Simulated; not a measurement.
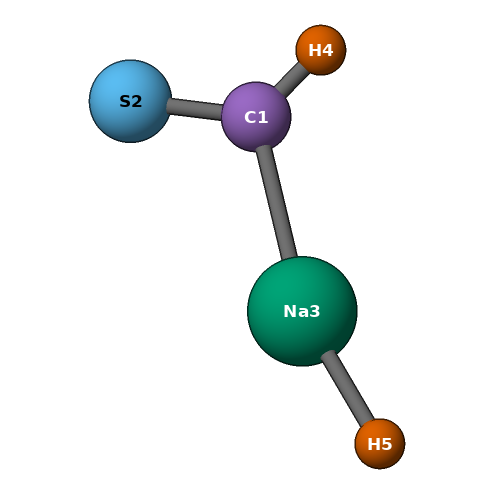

The questions are on Mulliken charges. State: neutral, doublet. Computed geometry: PBE0-D4/def2-TZVP optimisation. No frequency run is at hand to confirm it as a minimum. Level of theory: UKS PBE0-D4/def2-TZVP.

List the Mulliken charges.

```json
{"atom": "C1", "value (e)": "−0.31"}
{"atom": "S2", "value (e)": "−0.01"}
{"atom": "Na3", "value (e)": "0.36"}
{"atom": "H4", "value (e)": "0.18"}
{"atom": "H5", "value (e)": "−0.22"}
```

Mulliken values depend strongly on the basis set and can even reverse the polarity of a bond.

Timing: the PBE0-D4/def2-TZVP run behind this (5 atoms in its input) took 36 s on 2 threads of Arm Neoverse V2. The host was shared with other jobs. The program was a development build.
